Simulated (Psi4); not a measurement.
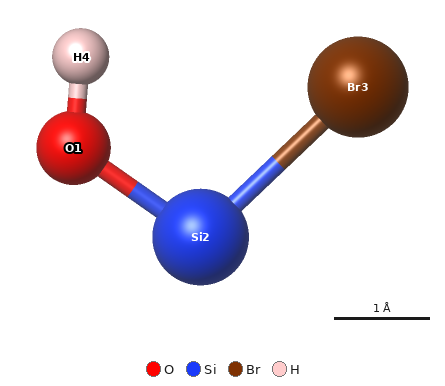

The structure (ball-and-stick view, seen on its broad side; atoms are numbered from 1 in the order of the input). Bond lengths as drawn: Br–Si 2.29 Å, H–O 0.96 Å and O–Si 1.64 Å.

# Single-point calculation, with input and output: SiHBrO

- system: SiHBrO, SMILES O[Si]Br
- method: QCISD(T)/6-311G, RHF, DKH3 (Psi4 1.11)

The geometry comes from this level: PBE0-D4/def2-TZVP.

### Input file (input.dat)
```
memory 1600 MB

molecule {
  0 1
  O     -1.67278557     0.87891162    -0.85888052
  Si    -1.11588328    -1.51102501     1.02007416
  Br     3.19855044    -1.37042939     1.30693459
  H     -0.30500180     1.88859229    -1.50648967
  units bohr
  symmetry c1
}

set globals {
  basis 6-311G
  reference rhf
  freeze_core true
  scf_type pk
  puream true
  num_frozen_uocc 4
  relativistic dkh
  dkh_order 3
}

E, wfn = energy('qcisd(t)', return_wfn=True)
```

Run on 1 thread of Intel Xeon (Granite Rapids), 64 GiB of memory available, shared host.

Command:
```bash
psi4 input.dat output.dat -n 1
```

### The program's output
```
Psi4 1.11 release

Relativistic analytic gradients are not implemented yet, re-routing to finite differences.

   => Loading Basis Set <=

    Name: 6-311G
    Role: ORBITAL
    Keyword: BASIS

         ---------------------------------------------------------
                                   SCF
                              RHF Reference
                        1 Threads,   1525 MiB Core
         ---------------------------------------------------------

  ==> Geometry <==

    Molecular point group: c1
    Full point group: C1

    Geometry (in Bohr), charge = 0, multiplicity = 1:

       Center              X                  Y                   Z               Mass
    ------------   -----------------  -----------------  -----------------  -----------------
         O           -3.239734529286     1.964194303650    -1.798553822918    15.994914619570
         SI          -2.682832239286    -0.425742326350     0.080400857082    27.976926534650
         BR           1.631601480714    -0.285146706350     0.367261287082    78.918337600000
         H           -1.871950759286     2.973874973650    -2.446162972918     1.007825032230

  Running in c1 symmetry.

  Rotational constants: A =      0.69244  B =      0.09310  C =      0.08206 [cm^-1]
  Rotational constants: A =  20758.75874  B =   2790.96600  C =   2460.19817 [MHz]
  Nuclear repulsion =  211.840014063699073

  Charge       = 0
  Multiplicity = 1
  Electrons    = 58
  Nalpha       = 29
  Nbeta        = 29

  ==> Algorithm <==

  SCF Algorithm Type is PK.
  DIIS enabled.
  MOM disabled.
  Fractional occupation disabled.
  Guess Type is SAD.
  Energy threshold   = 1.00e-08
  Density threshold  = 1.00e-08
  Integral threshold = 1.00e-12

  ==> Primary Basis <==

  Basis Set: 6-311G
    Blend: 6-311G
    Number of shells: 38
    Number of basis functions: 76
    Number of Cartesian functions: 78
    Spherical Harmonics?: true
    Max angular momentum: 2

   => Loading Basis Set <=

    Name: (6-311G AUX)
    Role: DECON
    Keyword: BASIS_RELATIVISTIC

  ==> Integral Setup <==

  Using in-core PK algorithm.
   Calculation information:
      Number of atoms:                   4
      Number of AO shells:              38
      Number of primitives:             76
      Number of atomic orbitals:        78
      Number of basis functions:        76

      Integral cutoff                 1.00e-12
      Number of threads:                 1

  Performing in-core PK
  Using 8564402 doubles for integral storage.
  We computed 190187 shell quartets total.
  Whereas there are 274911 unique shell quartets.

  ==> DiskJK: Disk-Based J/K Matrices <==

    J tasked:                  Yes
    K tasked:                  Yes
    wK tasked:                  No
    Memory [MiB]:             1144
    Schwarz Cutoff:          1E-12

    Computing 3-order Douglas-Kroll-Hess integrals.
    Adding Douglas-Kroll-Hess corrections to the potential integrals.
  Minimum eigenvalue in the overlap matrix is 1.0735730878E-02.
  Reciprocal condition number of the overlap matrix is 2.3478465316E-03.
    Using symmetric orthogonalization.

  ==> Pre-Iterations <==

  SCF Guess: Superposition of Atomic Densities via on-the-fly atomic UHF (no occupation information).

   -------------------------
    Irrep   Nso     Nmo
   -------------------------
     A         76      76
   -------------------------
    Total      76      76
   -------------------------

  ==> Iterations <==

                        Total Energy        Delta E     RMS |[F,P]|

   @RHF iter SAD: -2958.09782970864035   -2.95810e+03   0.00000e+00
   @RHF iter   1: -2964.24026655377929   -6.14244e+00   2.95634e-02 DIIS/ADIIS
   @RHF iter   2: -2964.51365821453373   -2.73392e-01   1.72596e-02 DIIS/ADIIS
   @RHF iter   3: -2964.67549081961261   -1.61833e-01   1.57482e-03 DIIS/ADIIS
   @RHF iter   4: -2964.67730366368414   -1.81284e-03   1.65835e-04 DIIS/ADIIS
   @RHF iter   5: -2964.67737073869330   -6.70750e-05   6.06792e-05 DIIS
   @RHF iter   6: -2964.67738544695203   -1.47083e-05   1.40758e-05 DIIS
   @RHF iter   7: -2964.67738730312249   -1.85617e-06   4.49786e-06 DIIS
   @RHF iter   8: -2964.67738759932445   -2.96202e-07   9.31608e-07 DIIS
   @RHF iter   9: -2964.67738761097507   -1.16506e-08   1.30161e-07 DIIS
   @RHF iter  10: -2964.67738761114788   -1.72804e-10   3.77299e-08 DIIS
   @RHF iter  11: -2964.67738761115834   -1.04592e-11   9.63043e-09 DIIS
  Energy and wave function converged.

  ==> Post-Iterations <==

    Orbital Energies [Eh]
    ---------------------

    Doubly Occupied:

       1A   -496.118192     2A    -69.020119     3A    -66.898238
       4A    -58.965597     5A    -58.964586     6A    -58.964425
       7A    -20.610004     8A    -10.113702     9A     -7.496675
      10A     -7.491074    11A     -7.490384    12A     -6.260143
      13A     -4.334474    14A     -4.333039    15A     -4.332834
      16A     -3.101239    17A     -3.099458    18A     -3.098540
      19A     -3.093062    20A     -3.093028    21A     -1.398751
      22A     -1.041469    23A     -0.782279    24A     -0.632453
      25A     -0.565257    26A     -0.529459    27A     -0.431091
      28A     -0.430463    29A     -0.372871

    Virtual:

      30A      0.017089    31A      0.099747    32A      0.126568
      33A      0.176407    34A      0.252321    35A      0.259804
      36A      0.322589    37A      0.432980    38A      0.436604
      39A      0.448725    40A      0.463413    41A      0.570642
      42A      0.693230    43A      0.996279    44A      1.051578
      45A      1.155624    46A      1.261095    47A      1.291845
      48A      1.327016    49A      1.482380    50A      2.192664
      51A      2.199618    52A      2.208551    53A      2.468733
      54A      3.655571    55A      3.660210    56A      3.660821
      57A      3.661559    58A      3.709710    59A      5.286268
      60A      5.334869    61A      5.464937    62A      5.657365
      63A      6.811637    64A      8.037378    65A      8.045834
      66A      8.066888    67A     11.945439    68A     12.004429
      69A     12.018886    70A     47.202480    71A     50.634067
      72A    137.193834    73A    271.727963    74A    271.735278
      75A    271.768293    76A    810.711859

    Final Occupation by Irrep:
              A
    DOCC [    29 ]
    NA   [    29 ]
    NB   [    29 ]

  @RHF Final Energy: -2964.67738761115834

   => Energetics <=

    Nuclear Repulsion Energy =            211.8400140636990727
    One-Electron Energy =               -4546.9089927423920017
    Two-Electron Energy =                1370.3915910675348186
    Total Energy =                      -2964.6773876111583377

Computation Completed

Properties will be evaluated at   0.000000,   0.000000,   0.000000 [a0]

Properties computed using the SCF density matrix

 Multipole Moments:

 ------------------------------------------------------------------------------------
     Multipole            Electronic (a.u.)      Nuclear  (a.u.)        Total (a.u.)
 ------------------------------------------------------------------------------------

 L = 1.  Multiply by 2.5417464519 to convert [e a0] to [Debye]
 Dipole X            :          7.8771298           -8.2434265           -0.3662967
 Dipole Y            :         -2.5695583            2.7469021            0.1773438
 Dipole Z            :          2.6855239           -2.8548365           -0.1693126
 Magnitude           :                                                    0.4407844

 ------------------------------------------------------------------------------------

	total time  =          2 seconds =       0.03 minutes
   => Loading Basis Set <=

    Name: (6-311G AUX)
    Role: DECON
    Keyword: BASIS_RELATIVISTIC

 MINTS: Wrapper to libmints.

   Calculation information:
      Number of threads:                 1
      Number of atoms:                   4
      Number of AO shells:              38
      Number of SO shells:              38
      Number of primitives:             76
      Number of atomic orbitals:        78
      Number of basis functions:        76

      Number of irreps:                  1
      Integral cutoff                 1.00e-12
      Number of functions per irrep: [  76 ]

 OEINTS: Overlap, kinetic, potential, dipole, and quadrupole integrals
         stored in file 35.

      Computing two-electron integrals...done
      Computed 2669847 non-zero two-electron integrals.
        Stored in file 33.

   => Loading Basis Set <=

    Name: (6-311G AUX)
    Role: DECON
    Keyword: BASIS_RELATIVISTIC

        ==> Transform all two-electron integrals <==

	Presorting SO-basis two-electron integrals.
	Sorting File: SO Ints (nn|nn) nbuckets = 1
	Constructing frozen core operators
	Starting first half-transformation.
	Sorting half-transformed integrals.
	First half integral transformation complete.
	Starting second half-transformation.
	Two-electron integral transformation complete.

	total time  =          1 seconds =       0.02 minutes

        **********************************************************
        *                                                        *
        *                   CCSD Integral Sort                   *
        *                                                        *
        **********************************************************

        CC integral sort will use                     40.97 mb

        Number of (ab|cd) temporary files:                2
        Number of (ab|ci) temporary files:                3
        Starting temporary file number:                 270

        Initial sort........done.

        Sort (IJ|KL)........done.
        Sort (IJ|KA) 1/2....done.
        Sort (IJ|KA) 2/2....done.
        Sort (IA|JB)........done.
        Sort (IJ|AB)........done.
        Sort (IA|BC) 1/3....done.
        Sort (IA|BC) 2/3....done.
        Sort (IA|BC) 3/3....done.
        Sort (AB|CD) 1/2....done.
        Sort (AB|CD) 2/2....done.

	total time  =          0 seconds =       0.00 minutes

        *****************************************************
        *                                                   *
        *                       QCISD                       *
        *                                                   *
        *****************************************************

  ==> Input parameters <==

        Freeze core orbitals?                 yes
        Use frozen natural orbitals?           no
        r_convergence:                  1.000e-07
        e_convergence:                  1.000e-06
        Number of DIIS vectors:                 8
        Number of frozen core orbitals:        15
        Number of active occupied orbitals:    14
        Number of active virtual orbitals:     43
        Number of frozen virtual orbitals:      4

  ==> Memory <==

        available memory =                           1525.88 mb
        minimum memory requirements for QCISD =         8.34 mb
        (T) algorithm:                                  6.54 mb (low-memory)
        memory requirements for QCISD(T) =              6.54 mb

  ==> Define tiling <==

        v(ab,cd) diagrams will be evaluated in   1 blocks.
        v(ab,ci) diagrams will be evaluated in   1 blocks over ov2.
        v(ab,ci) diagrams will be evaluated in   1 blocks over ov.

  Allocate cpu memory (    16.83 mb).....done.
  Initialize cpu memory..................done.

  ==> MP4(SDQ) <==

        1st-order doubles amplitudes...............done.
        MP2 energy.................................done.
        MP3 energy.................................done.
        2nd-order singles and doubles amplitudes...done.
        MP4(SD)....................................done.
        MP4(Q).....................................done.

  Begin singles and doubles quadratic ci iterations

   Iter  DIIS          Energy       d(Energy)          |d(T)|     time
      0   0 1   -0.3810259103   -0.3810259103    0.0272173660        0
      1   1 1   -0.3810788697   -0.0000529594    0.0138906040        0
      2   2 1   -0.3826497971   -0.0015709274    0.0065210859        1
      3   3 1   -0.3834111263   -0.0007613292    0.0039745570        0
      4   4 1   -0.3832444565    0.0001666699    0.0009169509        0
      5   5 1   -0.3832630740   -0.0000186176    0.0003142674        0
      6   6 1   -0.3832846416   -0.0000215675    0.0001000949        0
      7   7 1   -0.3832779929    0.0000066486    0.0000345363        0
      8   8 1   -0.3832777714    0.0000002216    0.0000142150        0
      9   8 2   -0.3832784096   -0.0000006382    0.0000041188        0
     10   8 3   -0.3832783173    0.0000000923    0.0000016920        0
     11   8 4   -0.3832784369   -0.0000001197    0.0000006404        0
     12   8 5   -0.3832784016    0.0000000354    0.0000002105        1
     13   8 6   -0.3832783941    0.0000000075    0.0000000742        0

  QCISD iterations converged!

        T1 diagnostic:                         0.014855464822
        D1 diagnostic:                         0.062722990325

        OS MP2 correlation energy:            -0.264579003353
        SS MP2 correlation energy:            -0.113188664640
        MP2 correlation energy:               -0.377767667992
      * MP2 total energy:                  -2965.055155279151

        OS MP2.5 correlation energy:          -0.265759147870
        SS MP2.5 correlation energy:          -0.105787143716
        MP2.5 correlation energy:             -0.371546291586
      * MP2.5 total energy:                -2965.048933902744

        OS MP3 correlation energy:            -0.266939292387
        SS MP3 correlation energy:            -0.098385622792
        MP3 correlation energy:               -0.365324915179
      * MP3 total energy:                  -2965.042712526337

        OS MP4(SDQ) correlation energy:       -0.280539001523
        SS MP4(SDQ) correlation energy:       -0.100776606414
        MP4(SDQ) correlation energy:          -0.382478466658
      * MP4(SDQ) total energy:             -2965.059866077816

        OS QCISD correlation energy:          -0.282665582717
        SS QCISD correlation energy:          -0.100612811367
        QCISD correlation energy:             -0.383278394084
      * QCISD total energy:                -2965.060666005242

  Total time for QCISD iterations:       0.98 s (user)
                                         0.46 s (system)
                                            2 s (total)

  Time per iteration:                    0.07 s (user)
                                         0.03 s (system)
                                         0.15 s (total)

	total time  =          2 seconds =       0.03 minutes

        ==> Resort (ov|vv) integrals for low-memory (T) computation <==

        *******************************************************
        *                                                     *
        *                     QCISD(T)                        *
        *                                                     *
        *******************************************************

        Using low-memory algorithm.

        num_threads:                      1
        available memory:        1525.88 mb
        memory requirements:        6.54 mb

        Number of abc combinations: 14190

        Computing (T) correction...

        % complete  total time
              10.0         0 s
              20.0         0 s
              30.0         0 s
              40.0         0 s
              50.0         0 s
              60.0         0 s
              70.0         0 s
              80.0         1 s
              90.0         1 s

        (T) energy                             -0.008331306040

        QCISD(T) correlation energy            -0.391609700124
      * QCISD(T) total energy               -2965.068997311282

	total time  =          1 seconds =       0.02 minutes

    Psi4 run time: 0:00:05.71
```

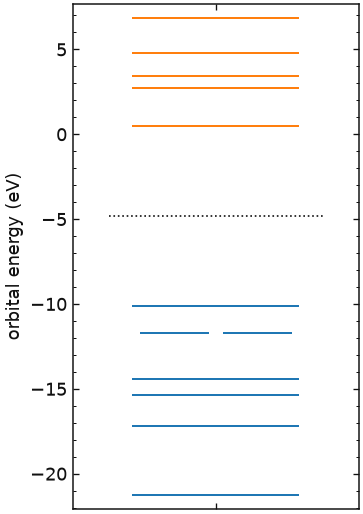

Orbital energies near the frontier (SCF reference); the dotted line parts filled from empty levels, and levels within 0.02 eV of each other stand side by side. Highest filled −10.15 eV, lowest empty 0.47 eV, 10.62 eV apart.

### Results in brief

| quantity | value |
| --- | --- |
| outcome | converged |
| total energy | −2965.068997 hartree |
| SCF energy | −2964.677388 hartree |
| MP2 energy | −2965.055155 hartree |
| correlation energy | −0.391610 hartree |
| basis functions | 76 |
| T1 diagnostic | 0.015 |
| HOMO of the SCF reference | −10.15 eV |
| LUMO of the SCF reference | 0.47 eV |
| wall time | 6.9 s |
| peak memory | 0.39 GiB |

### Remarks

Settings chosen away from the usual ones: puream set to true; num_frozen_uocc set to 4.
